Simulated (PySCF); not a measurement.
# C3H5BCl2 (SMILES C=CCB(Cl)Cl) at 4 levels

Wanted: a comparison of 4 runs (HF/3-21G, B3LYP/6-31G*, PBE0/6-311G**, CCSD(T)/STO-3G) of C3H5BCl2. Input form: a Python script.

The calculation is run with PySCF 2.14.0.

## Step 1: The molecule

The species is C3H5BCl2 (11 atoms), meant as a singlet with charge 0. SMILES: `C=CCB(Cl)Cl`. Geometry: relaxed at PBE0-D4/def2-TZVP. This is one conformer, not always the lowest.

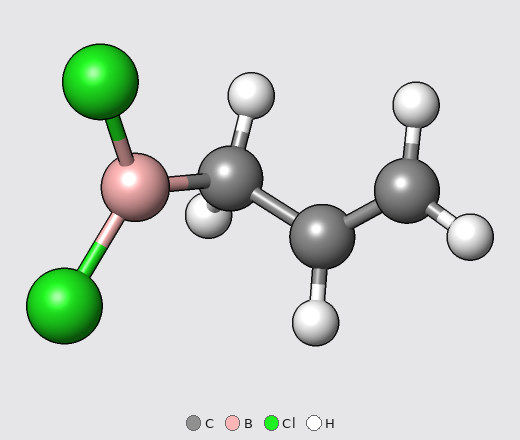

Viewed from a chosen angle; carbon grey, boron pink, chlorine green, hydrogen white.

## Step 2: Energy and gradient at HF/3-21G (run 1)

File input.py:

```python
# C=CCB(Cl)Cl
from pyscf import gto, scf

mol = gto.Mole()
mol.atom = '''
C   -1.225600  -1.102500   0.789100
C   -0.698900  -0.484100  -0.258800
C    0.764500  -0.189800  -0.429700
B    0.962600   1.344900  -0.203000
Cl   1.601400   1.965600   1.299000
Cl   0.483100   2.493000  -1.434300
H   -2.293400  -1.269300   0.864900
H   -0.608300  -1.468200   1.603500
H   -1.351600  -0.123500  -1.050000
H    1.078600  -0.454800  -1.444800
H    1.352800  -0.768200   0.284800
'''
mol.verbose = 4
mol.basis = '3-21g'
mol.max_memory = 1860
mol.build()

mf = scf.RHF(mol)
mf.conv_tol = 1e-10
mf.kernel()
if not mf.converged:
    mf = mf.newton().run(mf.mo_coeff, mf.mo_occ)

e_tot = mf.e_tot
print('E = %.10f Eh' % e_tot)
grad = mf.nuc_grad_method().kernel()
dip = mf.dip_moment()
pop, q = mf.mulliken_pop()
```

Launch:

```
OMP_NUM_THREADS=1 python input.py
```

Standard output:

```text
PySCF version 2.14.0

[... 67 lines left out ...]
converged SCF energy = -1055.06669446729
[... 12 lines left out ...]
Dipole moment(X, Y, Z, Debye): -0.35871, -2.17352, -0.26431
[... 84 lines left out ...]
charge of   10H =      0.24705
```

Wall time 8.7 s (1 thread of Intel Xeon at 2.50GHz (Skylake/Cascade Lake), shared host); peak memory 0.14 GiB.

## Step 3: Energy and forces at B3LYP/6-31G(d) (Cartesian functions) (run 2)

File job.py:

```python
import pyscf.grad
from pyscf import gto, dft

mol = gto.Mole()
mol.atom = '''
C   -1.225600  -1.102500   0.789100
C   -0.698900  -0.484100  -0.258800
C    0.764500  -0.189800  -0.429700
B    0.962600   1.344900  -0.203000
Cl   1.601400   1.965600   1.299000
Cl   0.483100   2.493000  -1.434300
H   -2.293400  -1.269300   0.864900
H   -0.608300  -1.468200   1.603500
H   -1.351600  -0.123500  -1.050000
H    1.078600  -0.454800  -1.444800
H    1.352800  -0.768200   0.284800
'''
mol.verbose = 4
mol.basis = '6-31g*'
mol.spin = 0
mol.max_memory = 1860
mol.cart = True
mol.build()

ks = dft.RKS(mol)
ks.xc = 'b3lyp'
ks.conv_tol = 1e-10
ks.grids.level = 5
ks.kernel()
if not ks.converged:
    ks = ks.newton().run(ks.mo_coeff, ks.mo_occ)

energy = ks.e_tot
print('E(%s) = %.9f' % ('B3LYP', energy))
grad = ks.Gradients().kernel()
ks.analyze()
```

Launch:

```
OMP_NUM_THREADS=1 python job.py
```

Standard output:

```text
PySCF version 2.14.0

[... 96 lines left out ...]
Nuclear Repulsion Energy =             308.420165973757548
[... 15 lines left out ...]
MO #10  energy= -7.2283011517518   occ= 2
[... 13 lines left out ...]
MO #24  energy= -0.415092482206313 occ= 2
[... 13 lines left out ...]
MO #38  energy= 0.148307085363773  occ= 0
[... 13 lines left out ...]
MO #52  energy= 0.478973076221365  occ= 0
[... 13 lines left out ...]
MO #66  energy= 0.849451112586983  occ= 0
[... 13 lines left out ...]
MO #80  energy= 1.19839694643525   occ= 0
[... 13 lines left out ...]
MO #94  energy= 2.13743376895307   occ= 0
[... 13 lines left out ...]
MO #108 energy= 4.43836744381672   occ= 0
[... 122 lines left out ...]
Dipole moment(X, Y, Z, Debye): -0.19293, -1.39612, -0.25693
```

It took 2 min on 1 thread of Intel Xeon at 2.50GHz (Skylake/Cascade Lake), shared host; peak memory 1.1 GiB.

Run 3 isn't shown in full; the table further down has it.

## Step 4: A single-point energy at CCSD(T)/STO-3G (run 4)

File geometry.xyz:

```xyz
11

C     -1.225600    -1.102500     0.789100
C     -0.698900    -0.484100    -0.258800
C      0.764500    -0.189800    -0.429700
B      0.962600     1.344900    -0.203000
Cl     1.601400     1.965600     1.299000
Cl     0.483100     2.493000    -1.434300
H     -2.293400    -1.269300     0.864900
H     -0.608300    -1.468200     1.603500
H     -1.351600    -0.123500    -1.050000
H      1.078600    -0.454800    -1.444800
H      1.352800    -0.768200     0.284800
```

File job.py:

```python
from pyscf import gto, scf, cc

molecule = gto.M(
    atom='geometry.xyz',
    verbose=4,
    basis='sto-3g',
    max_memory=1860,
    charge=0,
)

mf = scf.RHF(molecule)
mf.conv_tol = 1e-10
mf.kernel()
if not mf.converged:
    mf = mf.newton().run(mf.mo_coeff, mf.mo_occ)

mycc = cc.CCSD(mf, frozen=14)
mycc.kernel()
e_t = mycc.ccsd_t()
e_tot = mycc.e_tot + e_t
print('E = %.10f Eh' % e_tot)
dip = mf.dip_moment()
pop, q = mf.mulliken_pop()
```

Launch:

```
OMP_NUM_THREADS=1 python job.py
```

Standard output:

```text
PySCF version 2.14.0

[... 65 lines left out ...]
converged SCF energy = -1048.71190088229
[... 12 lines left out ...]
Init t2, MP2 energy = -1048.93199210246  E_corr(MP2) -0.220091220175726
[... 12 lines left out ...]
CCSD converged
[... 3 lines left out ...]
Dipole moment(X, Y, Z, Debye): -0.25711, -1.98698, -0.30232
[... 55 lines left out ...]
charge of   10H =      0.07912
```

It took 10 s on 1 thread of Intel Xeon at 2.50GHz (Skylake/Cascade Lake), shared host; peak memory 0.12 GiB.

## Step 5: All runs side by side

```csv
run,level,Cartesian functions,integration grid,energy (Eh),dipole moment (D) of the reference,HOMO energy (eV),LUMO energy (eV),wall time
1,HF/3-21G,no,–,-1055.066694,2.22,-10.22,2.23,8.7 s
2,B3LYP/6-31G* (Cartesian functions),yes,5,-1062.640142,1.43,-7.10,-1.38,2 min
3,PBE0/6-311G**,no,5,-1062.216724,1.52,-7.60,-1.47,3.3 min
4,CCSD(T)/STO-3G,no,–,-1048.993971,2.03,-8.80,5.16,10 s
```

## Step 6: Outcome

| quantity | value |
| --- | --- |
| run 4: total energy | -1048.99397 Eh |
| run 4: dipole moment (Hartree–Fock density) | 2.03 D |
| run 4: HOMO energy (Hartree–Fock orbitals) | -8.80 eV |
| run 4: LUMO energy (Hartree–Fock orbitals) | 5.16 eV |
| run 4: HOMO–LUMO gap (Hartree–Fock orbitals) | 13.96 eV |
| run 4: correlation energy (14 core orbitals frozen) | -282.1 mEh |
| run 4: (T) correction | -4.21 mEh |
| run 4: T1 diagnostic | 0.009 |

Over runs 1, 2, 3 the dipole moment (its size) runs from 1.43 D (B3LYP/6-31G*) to 2.22 D (HF/3-21G). The two ends differ in method and basis. Over runs 1, 2, 3 the HOMO–LUMO gap runs from 5.72 eV (B3LYP/6-31G*) to 12.45 eV (HF/3-21G). Totals of different functionals can't be ranked against each other. In run 4 the basis is minimal, so the values are rough. All runs together took 5.6 min, the longest 3.3 min.
